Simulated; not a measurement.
**CHClF2: geometry relaxation**

System: CHClF2, SMILES FC(F)Cl.
Method: r2SCAN/def2-TZVP, RKS.

The geometry comes from this level: PBE0-D4/def2-TZVP. Figures and captions count atoms from 1; the log counts them from 0 in places.

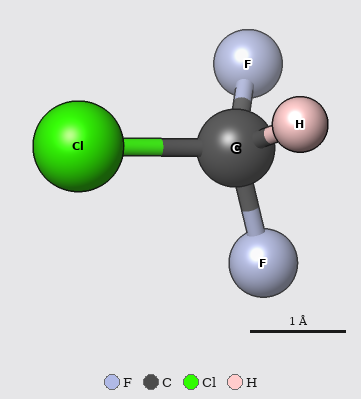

*The input geometry (ball-and-stick view, seen at a tilt).*

Input file
```yaml
crystal:
  periodic: [false, false, false]
  atoms:
    - {symbol: F, position_ang: [0.038900, -0.568100, 1.222300]}
    - {symbol: C, position_ang: [0.109400, 0.023600, 0.028300]}
    - {symbol: F, position_ang: [0.844200, -0.745900, -0.776900]}
    - {symbol: Cl, position_ang: [-1.511000, 0.208900, -0.640800]}
    - {symbol: H, position_ang: [0.568600, 1.007800, 0.125800]}
basis:
  gaussian:
    orbitals: def2-TZVP
hamiltonian:
  xc: {name: r2SCAN}
relax:
  f_tol: 0.002
output:
  orbitals: {seedname: orbitals}
```

Launch command:
```bash
dft run input.yaml --threads 1 --pin off --max-ram 3480MiB --events-out events.jsonl --progress --plain --runs-dir runs
```

Log
```
The last accepted step is kept in runs//last_step.txt (removed where the run ends without a failure and the disk answers)
Functional definition: r2SCAN
  name "r2SCAN"
  parameter k0 = 0.174
  parameter k1 = 0.065
  parameter a1 = 4.9479
  exchange = r2scan_x(k0 = k0, k1 = k1, a1 = a1)
  correlation = r2scan_c
792 factors; their error is unknown
mean field evaluation 1: about -19007.8967 eV, gradient 3.1e1 eV
mean field evaluation 2: about -19006.5098 eV, gradient 4.4e1 eV
mean field evaluation 4: about -19009.2180 eV, gradient 1.1e0 eV
mean field evaluation 8: about -19009.2218 eV, gradient 3.3e-2 eV
mean field evaluation 16: about -19009.2070 eV, gradient 6.8e-4 eV
mean field -19009.20702475 eV, -698.5754732564 hartree, gradient 9.1e-6 eV, S^2 0.000000; 0 other end points of the search recorded, 0 dependent functions left out
the calculation of the forces begins
reference -19009.20703125 eV, -698.5754734953 hartree; 21, 21 occupied and 115, 115 virtual orbitals, 792 factors
relax step   1: F+E_penalty+E_count = -19009.20702475 eV  Δ(F+E_penalty+E_count) = +0.000e0 eV  max|allowed force component| = 3.315e-1 eV/Å  Δτ_max = 0.0000 Å  (30 SCF iters, accepted)
these checks for a lower state are left out or cut short: starts, cluster_reference, orbital_swaps, neighbouring_geometries, increment
792 factors; their error is unknown
mean field -19009.21063937 eV, -698.5756060911 hartree, gradient 2.2e-5 eV, S^2 0.000000; 0 other end points of the search recorded, 0 dependent functions left out
the calculation of the forces begins
reference -19009.21064587 eV, -698.5756063300 hartree; 21, 21 occupied and 115, 115 virtual orbitals, 792 factors
relax step   2: F+E_penalty+E_count = -19009.21063937 eV  Δ(F+E_penalty+E_count) = -3.615e-3 eV  max|allowed force component| = 1.399e-1 eV/Å  Δτ_max = 0.0052 Å  (33 SCF iters, accepted)
these checks for a lower state are left out or cut short: starts, cluster_reference, orbital_swaps, neighbouring_geometries, increment
792 factors; their error is unknown
mean field evaluation 32: about -19009.2115 eV, gradient 2.3e-5 eV
mean field -19009.21153226 eV, -698.5756389042 hartree, gradient 2.3e-5 eV, S^2 0.000000; 0 other end points of the search recorded, 0 dependent functions left out
the calculation of the forces begins
reference -19009.21153876 eV, -698.5756391432 hartree; 21, 21 occupied and 115, 115 virtual orbitals, 792 factors
relax step   3: F+E_penalty+E_count = -19009.21153226 eV  Δ(F+E_penalty+E_count) = -8.929e-4 eV  max|allowed force component| = 2.843e-2 eV/Å  Δτ_max = 0.0047 Å  (32 SCF iters, accepted)
these checks for a lower state are left out or cut short: starts, cluster_reference, orbital_swaps, neighbouring_geometries, increment
792 factors; their error is unknown
mean field -19009.21154445 eV, -698.5756393522 hartree, gradient 2.3e-5 eV, S^2 0.000000; 0 other end points of the search recorded, 0 dependent functions left out
the calculation of the forces begins
reference -19009.21155095 eV, -698.5756395912 hartree; 21, 21 occupied and 115, 115 virtual orbitals, 792 factors
relax step   4: F+E_penalty+E_count = -19009.21154445 eV  Δ(F+E_penalty+E_count) = -1.219e-5 eV  max|allowed force component| = 1.169e-2 eV/Å  Δτ_max = 0.0011 Å  (34 SCF iters, accepted)
these checks for a lower state are left out or cut short: starts, cluster_reference, orbital_swaps, neighbouring_geometries, increment
792 factors; their error is unknown
mean field -19009.21154849 eV, -698.5756395008 hartree, gradient 2.3e-5 eV, S^2 0.000000; 0 other end points of the search recorded, 0 dependent functions left out
the calculation of the forces begins
reference -19009.21155500 eV, -698.5756397398 hartree; 21, 21 occupied and 115, 115 virtual orbitals, 792 factors
relax step   5: F+E_penalty+E_count = -19009.21154849 eV  Δ(F+E_penalty+E_count) = -4.044e-6 eV  max|allowed force component| = 5.789e-4 eV/Å  Δτ_max = 0.0003 Å  (33 SCF iters, accepted)
792 factors; their error is unknown
mean field evaluation 64: about -19009.2115 eV, gradient 4.5e-2 eV
```

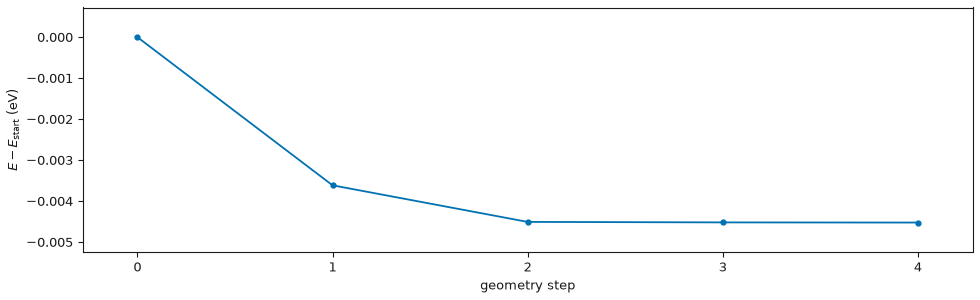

*Progress of the relaxation, step by step (the first geometry is step 0 here and step 1 in the log).*

Cl4 moves most after the best rigid fit: 0.010 Å. Largest moves by element: Cl 0.010 Å, F 0.006 Å, H 0.004 Å, C 0.004 Å. Distances before and after: C2–Cl4 1.763 → 1.775 Å, C2–F3 1.334 → 1.341 Å. After 4 geometry steps the energy has fallen by 0.005 eV. The largest force component goes from 0.33 to 0.00058 eV/Å. (Atoms are counted from 1 in the order of the input.)

```
mean field -19009.21154849 eV, -698.5756395008 hartree, gradient 2.3e-5 eV, S^2 0.000000; 1 other end points of the search recorded, 0 dependent functions left out
the calculation of the forces begins
reference -19009.21155500 eV, -698.5756397398 hartree; 21, 21 occupied and 115, 115 virtual orbitals, 792 factors
Total energy: -19009.21155500 eV, -698.5756397398 hartree
Atom 0 at     0.039397    -0.571191     1.227827 Å, force     0.000095    -0.000191     0.000291 eV/Å
Atom 1 at     0.111838     0.026544     0.029081 Å, force    -0.000075     0.000301    -0.000073 eV/Å
Atom 2 at     0.848170    -0.749770    -0.780041 Å, force     0.000256    -0.000225    -0.000105 eV/Å
Atom 3 at    -1.520581     0.209723    -0.644753 Å, force     0.000303     0.000320     0.000097 eV/Å
Atom 4 at     0.571275     1.010994     0.126586 Å, force    -0.000579    -0.000205    -0.000210 eV/Å
Dipole moment:     0.122320     0.265848     0.025627 e Å
```

Trajectory as extended XYZ (Å, eV, eV/Å), 5 frames, from step=1 to step=5
```
5
Properties=species:S:1:pos:R:3:forces:R:3 step=1 energy=-19009.20702
F     0.0389   -0.5681    1.2223   -0.0174  -0.1723   0.3132
C     0.1094    0.0236    0.0283    0.0905   0.3315   0.0104
F     0.8442   -0.7459   -0.7769    0.1940  -0.2203  -0.2100
Cl   -1.5110    0.2089   -0.6408   -0.2851   0.0252  -0.1174
H     0.5686    1.0078    0.1258    0.0180   0.0358   0.0038
5
Properties=species:S:1:pos:R:3:forces:R:3 step=2 energy=-19009.21064
F     0.0390   -0.5700    1.2254   -0.0078  -0.0667   0.1277
C     0.1102    0.0256    0.0285    0.0695   0.1368   0.0179
F     0.8463   -0.7483   -0.7788    0.0793  -0.0867  -0.0871
Cl   -1.5158    0.2089   -0.6428   -0.1399   0.0153  -0.0578
H     0.5705    1.0100    0.1264   -0.0011   0.0013  -0.0007
5
Properties=species:S:1:pos:R:3:forces:R:3 step=3 energy=-19009.21153
F     0.0394   -0.5712    1.2278   -0.0029   0.0030  -0.0046
C     0.1112    0.0268    0.0288    0.0284  -0.0039   0.0123
F     0.8482   -0.7498   -0.7801   -0.0049   0.0034   0.0005
Cl   -1.5202    0.2095   -0.6446   -0.0140   0.0022  -0.0058
H     0.5715    1.0110    0.1267   -0.0066  -0.0047  -0.0024
5
Properties=species:S:1:pos:R:3:forces:R:3 step=4 energy=-19009.21154
F     0.0391   -0.5712    1.2279    0.0057  -0.0009  -0.0003
C     0.1121    0.0265    0.0292   -0.0117  -0.0009  -0.0047
F     0.8480   -0.7498   -0.7803    0.0038  -0.0006   0.0043
Cl   -1.5204    0.2096   -0.6447   -0.0009   0.0020  -0.0005
H     0.5712    1.0111    0.1265    0.0031   0.0003   0.0013
5
Properties=species:S:1:pos:R:3:forces:R:3 step=5 energy=-19009.21155
F     0.0394   -0.5712    1.2278    0.0001  -0.0002   0.0003
C     0.1118    0.0265    0.0291   -0.0001   0.0003  -0.0001
F     0.8482   -0.7498   -0.7800    0.0003  -0.0002  -0.0001
Cl   -1.5206    0.2097   -0.6448    0.0003   0.0003   0.0001
H     0.5713    1.0110    0.1266   -0.0006  -0.0002  -0.0002
```

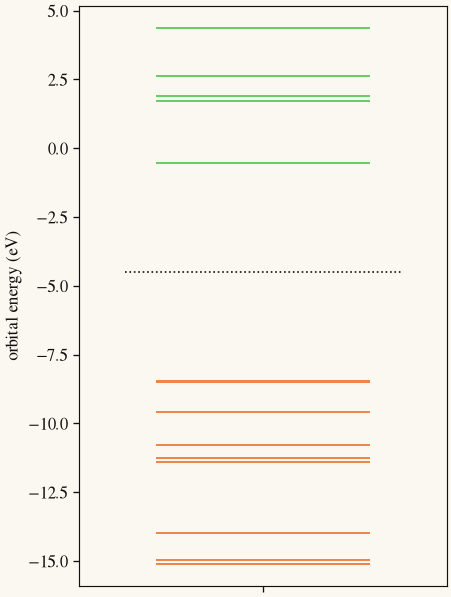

*Orbital energies near the frontier; the dotted line parts filled from empty levels, and levels within 0.02 eV of each other stand side by side.*

Highest filled −8.47 eV, lowest empty −0.53 eV, 7.94 eV apart.

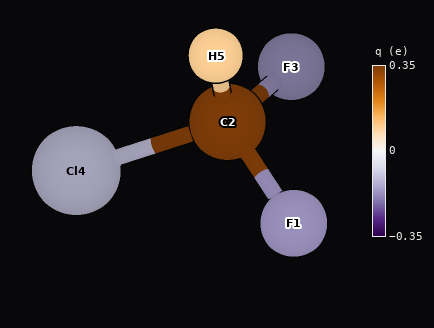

*Mulliken charges, as the colour of each atom (ball-and-stick view, seen at a tilt; atoms are numbered from 1 in the order of the input).*

By element: F −0.16, C +0.33, Cl −0.10 and H +0.10 e.

Results in brief

- outcome: converged
- total energy: −698.575640 hartree
- basis functions: 136
- largest force: 0.001 eV/Å
- SCF solution under orbital rotations: stable
- HOMO: −8.47 eV
- LUMO: −0.53 eV
- dipole moment: 1.41 D
- hardware: 1 thread of Arm Neoverse V1, 24 GiB of memory available, shared host
- wall time: 36 s
- peak memory: 0.21 GiB
